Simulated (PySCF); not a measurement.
# C3H10OSi: NMR shifts at several levels of theory

How much do the NMR shifts of C3H10OSi (`CC(C)O[SiH3]`) depend on the level of theory, and what does each level cost?

Computed with PySCF 2.14.0, with density-fitted response routines of our own, on a single molecule in the gas phase. Atoms count from 0, in the outputs and in this text.

### 1 Starting geometry

15 atoms, charge 0, multiplicity 1; geometry from: GFN2-xTB. The atoms were then displaced at random by about 0.01 Å, so the start is not that level's minimum.

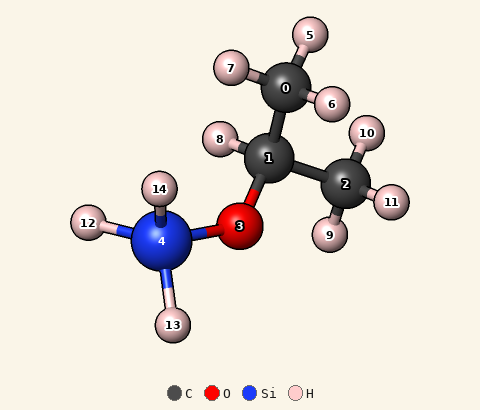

As it starts; carbon dark grey, oxygen red, silicon blue, hydrogen pink, atoms numbered.

### 2 Relaxing the molecule at PBE0-D3(BJ)/def2-SVP

Job settings and geometry (Å):

```
{"job": {"xc": "PBE0", "basis": "def2-SVP", "d3": "d3bj", "grid": 1, "shake": 0.01, "kind": "geom"}, "charge": 0, "multiplicity": 1}
C     -0.707350     1.244000     0.450270
C     -0.330080    -0.200280     0.575550
C     -1.551310    -1.120150     0.414680
O      0.648150    -0.547600    -0.404850
Si     2.125930    -0.066100    -0.678690
H     -1.483160     1.525440     1.187370
H     -1.123070     1.447100    -0.546740
H      0.154930     1.914510     0.584320
H      0.126490    -0.346910     1.588360
H     -1.223600    -2.157440     0.529190
H     -2.282900    -0.899940     1.193670
H     -1.967220    -0.978920    -0.553770
H      2.936610    -0.221200     0.516040
H      2.462560    -0.953400    -1.749800
H      2.198680     1.343540    -1.055290
```

Launch:

```sh
> OMP_NUM_THREADS=1 python probes_run.py task.json out
```

The driver reads the jobs from task.json and runs them one after another.

The log of the run:

```text
step   0  E = -484.48761477  max force = 0.073247
step   1  E = -484.49907388  max force = 0.012147
step   2  E = -484.49947359  max force = 0.003855
step   3  E = -484.49955780  max force = 0.001264
step   4  E = -484.49958991  max force = 0.001305
step   5  E = -484.49962251  max force = 0.001912
step   6  E = -484.49964659  max force = 0.001670
step   7  E = -484.49966373  max force = 0.000769
step   8  E = -484.49967296  max force = 0.000285
optimisation converged
```

It took 86 s on 1 thread of Arm Neoverse N1, shared host; peak memory 0.5 GiB.

Relaxation path:

```csv
step,energy from step 0 (eV),largest force component (eV/Å)
0,0.0000,3.7665
1,-0.3118,0.6246
2,-0.3227,0.1982
3,-0.3250,0.0650
4,-0.3259,0.0671
5,-0.3267,0.0983
6,-0.3274,0.0859
7,-0.3279,0.0395
8,-0.3281,0.0147
```

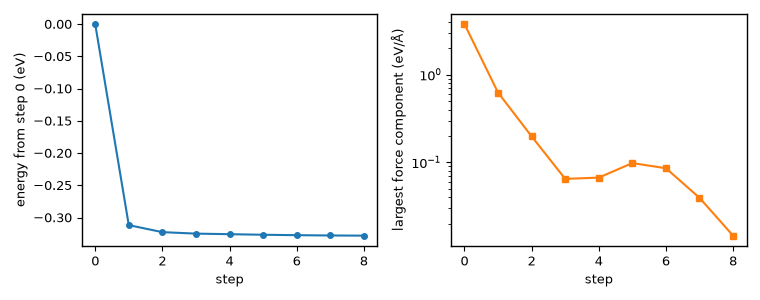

Energy and force, step by step.

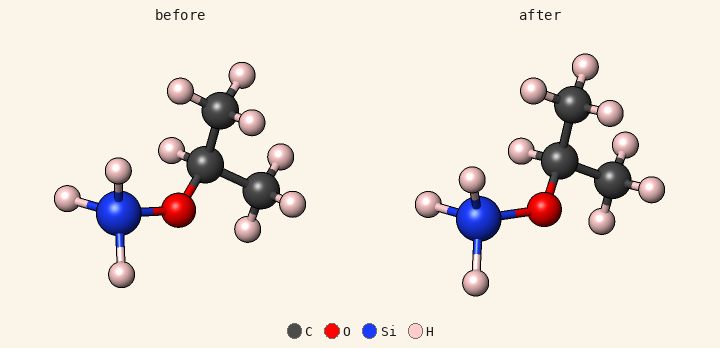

The geometry before (left) and after (right).

Close pairs (by a distance rule), those that changed most:

```csv
bond,before (Å),after (Å),change (Å)
O3–Si4,1.578,1.662,+0.084
Si4–H13,1.431,1.488,+0.057
Si4–H12,1.452,1.499,+0.047
C2–H11,1.063,1.101,+0.038
Si4–H14,1.461,1.497,+0.036
C1–C2,1.537,1.515,-0.022
C0–C1,1.498,1.520,+0.022
C1–O3,1.428,1.416,-0.011
```

The next job starts from the end point, and lists it.

```csv
at the end point,value
point group (found at 0.08 Å tolerance),C1
"rotational constants (GHz, main isotopes)","7.369, 2.267, 1.880"
dipole moment (D),1.14
```

### 3 Nuclear shieldings: HF/pcSseg-1

Job settings and geometry (Å):

```
{"job": {"kind": "nmr", "xc": "HF", "basis": "pcSseg-1", "pop": false}, "charge": 0, "multiplicity": 1}
C     -0.672133     1.327996     0.462214
C     -0.321688    -0.148566     0.541830
C     -1.549524    -1.035141     0.597400
O      0.440219    -0.543630    -0.584896
Si     2.051962    -0.218361    -0.827916
H     -1.274431     1.636677     1.329928
H     -1.249321     1.530115    -0.453481
H      0.233332     1.954201     0.439946
H      0.277797    -0.319363     1.459981
H     -1.253580    -2.093411     0.629334
H     -2.158074    -0.812231     1.486469
H     -2.167561    -0.879688    -0.300458
H      2.817071    -0.440308     0.441690
H      2.524282    -1.152799    -1.885528
H      2.292053     1.189202    -1.276595
```

Method: GIAO HF/pcSseg-1 NMR shielding, non-relativistic, gas phase.

The log of the run:

```text
final grid: 110480 points
cycle   1  E = -483.1106705476  dE =  4.945e-01  |g| = 5.960e-01  |ddm| = 3.084e+00
cycle   2  E = -483.1821237616  dE = -7.145e-02  |g| = 3.434e-01  |ddm| = 6.087e-01
cycle   3  E = -483.2030808547  dE = -2.096e-02  |g| = 6.993e-02  |ddm| = 2.516e-01
cycle   4  E = -483.2044692083  dE = -1.388e-03  |g| = 1.203e-02  |ddm| = 8.156e-02
cycle   5  E = -483.2045123519  dE = -4.314e-05  |g| = 3.047e-03  |ddm| = 1.756e-02
cycle   6  E = -483.2045151077  dE = -2.756e-06  |g| = 6.508e-04  |ddm| = 4.817e-03
cycle   7  E = -483.2045152858  dE = -1.781e-07  |g| = 1.483e-04  |ddm| = 1.466e-03
cycle   8  E = -483.2045152983  dE = -1.254e-08  |g| = 3.955e-05  |ddm| = 4.211e-04
cycle   9  E = -483.2045152994  dE = -1.047e-09  |g| = 1.113e-05  |ddm| = 1.026e-04
cycle  10  E = -483.2045152994  dE = -6.241e-11  |g| = 3.358e-06  |ddm| = 1.972e-05
converged SCF energy = -483.2045152994

GIAO shielding tensors (ppm)
atom      isotropic    diamagn.    paramagn.     s11        s22        s33       span
  0 C      166.478     247.202     -80.724    152.302    159.475    187.657     35.355
  1 C      129.481     238.834    -109.353    106.536    115.867    166.041     59.505
  2 C      164.488     244.777     -80.290    146.870    158.129    188.463     41.593
  3 O      311.188     401.105     -89.917    291.358    318.893    323.311     31.953
  4 Si     433.554     875.521    -441.967    394.355    405.772    500.536    106.182
  5 H       30.786      30.152       0.634     26.530     28.350     37.478     10.949
  6 H       30.493      30.522      -0.029     27.480     28.351     35.648      8.168
  7 H       30.232      31.134      -0.902     25.601     29.110     35.985     10.384
  8 H       28.463      31.774      -3.310     25.417     27.774     32.199      6.782
  9 H       30.093      29.325       0.769     25.799     28.038     36.444     10.645
 10 H       30.868      29.248       1.621     26.655     28.389     37.562     10.907
 11 H       30.354      29.561       0.793     27.089     28.573     35.400      8.311
 12 H       27.424      29.499      -2.075     24.431     25.689     32.152      7.721
 13 H       27.357      29.008      -1.651     23.909     25.387     32.774      8.865
 14 H       27.356      29.517      -2.161     23.813     26.035     32.221      8.408
```

It took 11 s on 1 thread of Arm Neoverse N1, shared host; peak memory 0.75 GiB.

Shifts follow as δ = σ(reference) − σ, with reference shieldings (ppm) from runs at the same level and on the same kind of geometry: 1H TMS 31.69, 13C TMS 190.8, 29Si TMS 393.4, 17O H2O 333.3. The references are single molecules in the gas phase, so shifts against H2O, NH3, PH3, H3PO4 or CFCl3 are not on the usual liquid scales and can be off by tens of ppm. Atoms listed in one row are averaged.

```csv
atoms,environment,σ (ppm),δ (ppm)
C1,sp3 CH bonded to O,129.5,61.4
"C0, C2",methyl carbon,165.5,25.4
"H12, H13, H14",hydrogen on a silicon bonded to O,27.38,4.31
H8,hydrogen on an sp3 CH bonded to O,28.46,3.22
"H5, H6, H7, H9, H10, H11",hydrogen on a methyl carbon,30.47,1.21
O3,"oxygen bonded to C, Si",311.2,22.1
Si4,"silicon bonded to O, 3 H",433.6,-40.1
```

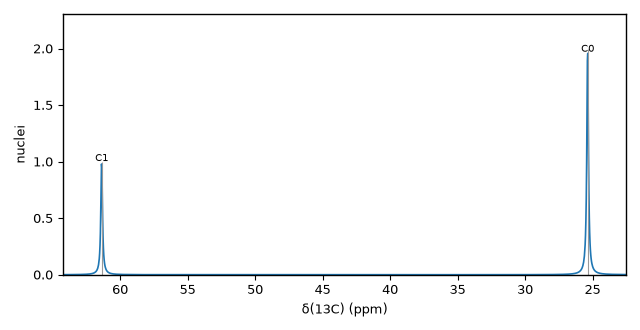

13C lines at the computed shifts, without couplings. Lines are broadened to a width of 0.14 ppm (Lorentzian).

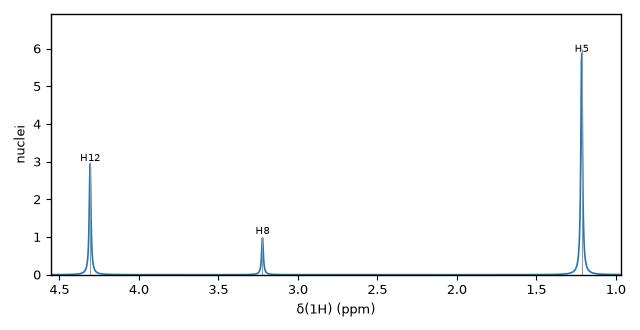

1H lines at the computed shifts, without couplings. Lines are broadened to a width of 0.01 ppm (Lorentzian).

### 4 Nuclear shieldings: LDA/pcSseg-1

Settings changed since step 3:

```diff
@@ -1,2 +1,2 @@
-{"job": {"kind": "nmr", "xc": "HF", "basis": "pcSseg-1", "pop": false}, "charge": 0, "multiplicity": 1}
+{"job": {"kind": "nmr", "xc": "LDA", "basis": "pcSseg-1", "pop": false}, "charge": 0, "multiplicity": 1}
 C     -0.672133     1.327996     0.462214
```

With the program's defaults for keys left out, this is: GIAO LDA/pcSseg-1 NMR shielding, non-relativistic, gas phase.

The log of the run:

```text
coarse grid: 12168 points
cycle   1  E = -481.9990032187  dE =  2.061e-01  |g| = 8.660e-01  |ddm| = 3.233e+00
cycle   2  E = -481.2494258136  dE =  7.496e-01  |g| = 2.061e+00  |ddm| = 3.420e+00
cycle   3  E = -482.1335807740  dE = -8.842e-01  |g| = 2.973e-01  |ddm| = 3.030e+00
cycle   4  E = -482.1509844897  dE = -1.740e-02  |g| = 1.087e-01  |ddm| = 3.215e-01
cycle   5  E = -482.1535214928  dE = -2.537e-03  |g| = 2.206e-02  |ddm| = 9.868e-02
cycle   6  E = -482.1536338722  dE = -1.124e-04  |g| = 9.804e-03  |ddm| = 2.927e-02
cycle   7  E = -482.1536535397  dE = -1.967e-05  |g| = 1.750e-03  |ddm| = 7.236e-03
cycle   8  E = -482.1536542602  dE = -7.206e-07  |g| = 4.344e-04  |ddm| = 2.189e-03
final grid: 110480 points
cycle   9  E = -482.2029714354  dE = -3.651e-05  |g| = 4.149e-03  |ddm| = 2.565e-02
cycle  10  E = -482.2029642184  dE =  7.217e-06  |g| = 6.869e-03  |ddm| = 8.494e-03
cycle  11  E = -482.2029757458  dE = -1.153e-05  |g| = 5.576e-04  |ddm| = 5.357e-03
cycle  12  E = -482.2029757910  dE = -4.521e-08  |g| = 3.347e-04  |ddm| = 7.928e-04
cycle  13  E = -482.2029758099  dE = -1.894e-08  |g| = 6.578e-05  |ddm| = 3.135e-04
cycle  14  E = -482.2029758108  dE = -8.456e-10  |g| = 1.985e-05  |ddm| = 7.410e-05
converged SCF energy = -482.2029758108

GIAO shielding tensors (ppm)
atom      isotropic    diamagn.    paramagn.     s11        s22        s33       span
  0 C      155.603     249.916     -94.313    138.718    146.418    181.672     42.953
  1 C      104.271     242.956    -138.685     76.484     85.262    151.067     74.584
  2 C      152.982     247.721     -94.740    132.564    143.395    182.985     50.421
  3 O      271.668     397.291    -125.623    220.869    291.014    303.121     82.252
  4 Si     351.125     880.920    -529.795    286.883    306.877    459.615    172.732
  5 H       29.839      29.546       0.293     25.933     27.642     35.943     10.010
  6 H       29.866      30.178      -0.312     27.367     27.897     34.336      6.969
  7 H       29.312      30.579      -1.267     24.981     28.284     34.670      9.689
  8 H       26.856      31.182      -4.326     24.647     26.159     29.762      5.115
  9 H       29.368      28.849       0.519     25.584     27.271     35.248      9.664
 10 H       29.912      28.676       1.236     25.935     27.712     36.090     10.155
 11 H       29.665      29.278       0.386     27.069     27.939     33.987      6.918
 12 H       25.575      28.651      -3.076     22.787     23.603     30.335      7.549
 13 H       25.604      28.188      -2.583     22.318     23.830     30.666      8.348
 14 H       25.444      28.685      -3.241     21.887     23.936     30.508      8.621
```

Run time: 24 s. Hardware: 1 thread of Arm Neoverse N1, shared host; peak memory 0.75 GiB.

In short: δ C1 76.5, C0 26.4, O3 71.1, Si4 -32.8, H12 5.29, H8 3.97 ppm (means over like atoms).

### 5 Nuclear shieldings: PBE/pcSseg-1

Settings changed since step 4:

```diff
@@ -1,2 +1,2 @@
-{"job": {"kind": "nmr", "xc": "LDA", "basis": "pcSseg-1", "pop": false}, "charge": 0, "multiplicity": 1}
+{"job": {"kind": "nmr", "xc": "PBE", "basis": "pcSseg-1", "pop": false}, "charge": 0, "multiplicity": 1}
 C     -0.672133     1.327996     0.462214
```

With the program's defaults for keys left out, this is: GIAO PBE/pcSseg-1 NMR shielding, non-relativistic, gas phase.

The log of the run:

```text
coarse grid: 12168 points
cycle   1  E = -484.4377559638  dE =  1.996e-01  |g| = 8.462e-01  |ddm| = 3.237e+00
cycle   2  E = -483.7622680596  dE =  6.755e-01  |g| = 1.969e+00  |ddm| = 3.235e+00
cycle   3  E = -484.5670634841  dE = -8.048e-01  |g| = 2.757e-01  |ddm| = 2.842e+00
cycle   4  E = -484.5822378552  dE = -1.517e-02  |g| = 1.020e-01  |ddm| = 3.034e-01
cycle   5  E = -484.5845273213  dE = -2.289e-03  |g| = 1.947e-02  |ddm| = 9.168e-02
cycle   6  E = -484.5846158744  dE = -8.855e-05  |g| = 8.465e-03  |ddm| = 2.574e-02
cycle   7  E = -484.5846309087  dE = -1.503e-05  |g| = 1.502e-03  |ddm| = 6.454e-03
cycle   8  E = -484.5846314364  dE = -5.277e-07  |g| = 3.207e-04  |ddm| = 1.780e-03
final grid: 110480 points
cycle   9  E = -484.6392908886  dE = -6.576e-06  |g| = 1.715e-02  |ddm| = 3.168e-02
cycle  10  E = -484.6391345394  dE =  1.563e-04  |g| = 3.327e-02  |ddm| = 3.491e-02
cycle  11  E = -484.6393474663  dE = -2.129e-04  |g| = 3.717e-03  |ddm| = 2.529e-02
cycle  12  E = -484.6393504948  dE = -3.029e-06  |g| = 4.359e-04  |ddm| = 3.752e-03
cycle  13  E = -484.6393505361  dE = -4.129e-08  |g| = 1.075e-04  |ddm| = 5.371e-04
cycle  14  E = -484.6393505386  dE = -2.511e-09  |g| = 3.208e-05  |ddm| = 1.119e-04
cycle  15  E = -484.6393505388  dE = -2.243e-10  |g| = 6.723e-06  |ddm| = 2.896e-05
converged SCF energy = -484.6393505388

GIAO shielding tensors (ppm)
atom      isotropic    diamagn.    paramagn.     s11        s22        s33       span
  0 C      154.819     248.956     -94.137    139.129    145.871    179.457     40.327
  1 C      105.508     242.617    -137.110     78.861     88.447    149.215     70.354
  2 C      152.470     246.788     -94.318    133.586    143.224    180.600     47.015
  3 O      270.021     397.461    -127.440    226.043    286.725    297.295     71.252
  4 Si     371.782     880.339    -508.557    314.696    332.150    468.499    153.803
  5 H       30.187      29.848       0.339     26.400     28.068     36.094      9.694
  6 H       30.213      30.611      -0.398     27.797     28.331     34.512      6.716
  7 H       29.694      31.037      -1.343     25.541     28.733     34.809      9.268
  8 H       27.301      31.643      -4.342     25.007     26.671     30.225      5.219
  9 H       29.748      29.258       0.491     26.116     27.752     35.377      9.261
 10 H       30.251      28.968       1.283     26.411     28.129     36.214      9.804
 11 H       30.037      29.696       0.340     27.516     28.376     34.218      6.701
 12 H       26.181      29.239      -3.058     23.438     24.220     30.884      7.446
 13 H       26.242      28.761      -2.519     22.975     24.474     31.276      8.301
 14 H       26.049      29.269      -3.221     22.533     24.576     31.037      8.505
```

Wall time 31 s (1 thread of Arm Neoverse N1, shared host); peak memory 0.75 GiB.

Key values: δ C1 74.5, C0 26.4, O3 64.6, Si4 -37.2, H12 5.04, H8 3.90 ppm (means over like atoms).

### 6 Nuclear shieldings: BLYP/pcSseg-1

Settings changed since step 5:

```diff
@@ -1,2 +1,2 @@
-{"job": {"kind": "nmr", "xc": "PBE", "basis": "pcSseg-1", "pop": false}, "charge": 0, "multiplicity": 1}
+{"job": {"kind": "nmr", "xc": "BLYP", "basis": "pcSseg-1", "pop": false}, "charge": 0, "multiplicity": 1}
 C     -0.672133     1.327996     0.462214
```

Level: GIAO BLYP/pcSseg-1 NMR shielding, non-relativistic, gas phase.

The log of the run:

```text
coarse grid: 12168 points
cycle   1  E = -484.7272398720  dE =  2.056e-01  |g| = 9.146e-01  |ddm| = 3.258e+00
cycle   2  E = -483.8922170113  dE =  8.350e-01  |g| = 2.171e+00  |ddm| = 3.662e+00
cycle   3  E = -484.8731063430  dE = -9.809e-01  |g| = 3.007e-01  |ddm| = 3.288e+00
cycle   4  E = -484.8905868464  dE = -1.748e-02  |g| = 1.258e-01  |ddm| = 3.467e-01
cycle   5  E = -484.8940820409  dE = -3.495e-03  |g| = 2.304e-02  |ddm| = 1.095e-01
cycle   6  E = -484.8942100835  dE = -1.280e-04  |g| = 9.760e-03  |ddm| = 3.048e-02
cycle   7  E = -484.8942300259  dE = -1.994e-05  |g| = 1.801e-03  |ddm| = 7.493e-03
cycle   8  E = -484.8942307818  dE = -7.558e-07  |g| = 3.418e-04  |ddm| = 2.037e-03
final grid: 110480 points
cycle   9  E = -484.9533144722  dE = -2.577e-05  |g| = 1.025e-02  |ddm| = 2.651e-02
cycle  10  E = -484.9532656001  dE =  4.887e-05  |g| = 1.838e-02  |ddm| = 1.994e-02
cycle  11  E = -484.9533367924  dE = -7.119e-05  |g| = 2.309e-03  |ddm| = 1.372e-02
cycle  12  E = -484.9533378419  dE = -1.049e-06  |g| = 3.750e-04  |ddm| = 2.372e-03
cycle  13  E = -484.9533378719  dE = -3.004e-08  |g| = 9.024e-05  |ddm| = 4.497e-04
cycle  14  E = -484.9533378736  dE = -1.672e-09  |g| = 2.831e-05  |ddm| = 9.990e-05
cycle  15  E = -484.9533378738  dE = -1.754e-10  |g| = 7.081e-06  |ddm| = 2.569e-05
converged SCF energy = -484.9533378738

GIAO shielding tensors (ppm)
atom      isotropic    diamagn.    paramagn.     s11        s22        s33       span
  0 C      149.465     247.866     -98.401    133.361    140.321    174.713     41.351
  1 C       99.475     242.101    -142.625     73.202     82.693    142.531     69.329
  2 C      146.999     245.698     -98.699    127.804    137.379    175.813     48.009
  3 O      264.143     398.348    -134.205    222.478    280.374    289.576     67.097
  4 Si     367.015     879.880    -512.865    311.732    329.135    460.178    148.446
  5 H       30.326      29.888       0.439     26.689     28.312     35.977      9.288
  6 H       30.358      30.826      -0.468     28.058     28.588     34.428      6.370
  7 H       29.852      31.247      -1.396     25.864     28.964     34.727      8.863
  8 H       27.486      31.748      -4.262     25.267     26.898     30.291      5.024
  9 H       29.905      29.404       0.501     26.454     27.992     35.270      8.816
 10 H       30.386      29.016       1.369     26.703     28.362     36.091      9.388
 11 H       30.184      29.910       0.274     27.814     28.598     34.140      6.326
 12 H       26.487      29.535      -3.048     23.775     24.552     31.133      7.358
 13 H       26.557      29.020      -2.462     23.301     24.795     31.576      8.275
 14 H       26.353      29.571      -3.218     22.866     24.910     31.284      8.417
```

Wall time 31 s (1 thread of Arm Neoverse N1, shared host); peak memory 0.75 GiB.

In short: δ C1 75.8, C0 27.1, O3 69.5, Si4 -43.6, H12 4.90, H8 3.88 ppm (means over like atoms).

### 7 NMR shieldings: BP86/pcSseg-1

Settings changed since step 6:

```diff
@@ -1,2 +1,2 @@
-{"job": {"kind": "nmr", "xc": "BLYP", "basis": "pcSseg-1", "pop": false}, "charge": 0, "multiplicity": 1}
+{"job": {"kind": "nmr", "xc": "BP86", "basis": "pcSseg-1", "pop": false}, "charge": 0, "multiplicity": 1}
 C     -0.672133     1.327996     0.462214
```

With the program's defaults for keys left out, this is: GIAO BP86/pcSseg-1 NMR shielding, non-relativistic, gas phase.

The log of the run:

```text
coarse grid: 12168 points
cycle   1  E = -484.8722957676  dE =  1.995e-01  |g| = 8.480e-01  |ddm| = 3.239e+00
cycle   2  E = -484.2147770215  dE =  6.575e-01  |g| = 1.953e+00  |ddm| = 3.083e+00
cycle   3  E = -485.0013219004  dE = -7.865e-01  |g| = 2.679e-01  |ddm| = 2.703e+00
cycle   4  E = -485.0156513610  dE = -1.433e-02  |g| = 1.002e-01  |ddm| = 2.959e-01
cycle   5  E = -485.0178759463  dE = -2.225e-03  |g| = 1.868e-02  |ddm| = 8.843e-02
cycle   6  E = -485.0179593946  dE = -8.345e-05  |g| = 7.935e-03  |ddm| = 2.462e-02
cycle   7  E = -485.0179724592  dE = -1.306e-05  |g| = 1.542e-03  |ddm| = 6.152e-03
cycle   8  E = -485.0179730174  dE = -5.582e-07  |g| = 3.127e-04  |ddm| = 1.731e-03
final grid: 110480 points
cycle   9  E = -485.0744690753  dE = -3.481e-05  |g| = 9.114e-03  |ddm| = 2.814e-02
cycle  10  E = -485.0744222977  dE =  4.678e-05  |g| = 1.826e-02  |ddm| = 1.892e-02
cycle  11  E = -485.0744834208  dE = -6.112e-05  |g| = 1.797e-03  |ddm| = 1.405e-02
cycle  12  E = -485.0744841265  dE = -7.056e-07  |g| = 3.725e-04  |ddm| = 1.925e-03
cycle  13  E = -485.0744841579  dE = -3.144e-08  |g| = 6.119e-05  |ddm| = 3.695e-04
cycle  14  E = -485.0744841587  dE = -7.653e-10  |g| = 2.448e-05  |ddm| = 7.157e-05
converged SCF energy = -485.0744841587

GIAO shielding tensors (ppm)
atom      isotropic    diamagn.    paramagn.     s11        s22        s33       span
  0 C      154.268     249.348     -95.080    138.817    145.313    178.673     39.856
  1 C      105.156     242.873    -137.717     78.222     88.133    149.112     70.891
  2 C      152.034     247.115     -95.081    133.197    143.073    179.831     46.633
  3 O      270.639     397.787    -127.148    229.290    286.400    296.227     66.937
  4 Si     370.748     880.278    -509.530    314.812    331.944    465.489    150.677
  5 H       30.252      29.918       0.334     26.474     28.134     36.148      9.674
  6 H       30.241      30.711      -0.470     27.823     28.370     34.530      6.707
  7 H       29.756      31.126      -1.370     25.625     28.800     34.843      9.217
  8 H       27.366      31.728      -4.362     25.057     26.767     30.274      5.217
  9 H       29.796      29.321       0.475     26.163     27.820     35.404      9.241
 10 H       30.322      29.024       1.298     26.496     28.198     36.273      9.776
 11 H       30.076      29.780       0.296     27.535     28.431     34.262      6.727
 12 H       26.285      29.332      -3.048     23.536     24.341     30.978      7.442
 13 H       26.348      28.833      -2.484     23.077     24.574     31.394      8.316
 14 H       26.152      29.360      -3.208     22.638     24.693     31.125      8.487
```

It took 29 s on 1 thread of Arm Neoverse N1, shared host; peak memory 0.75 GiB.

This run: δ C1 74.6, C0 26.6, O3 61.9, Si4 -36.8, H12 5.00, H8 3.90 ppm (means over like atoms).

(Continued in part 2 of 2.)
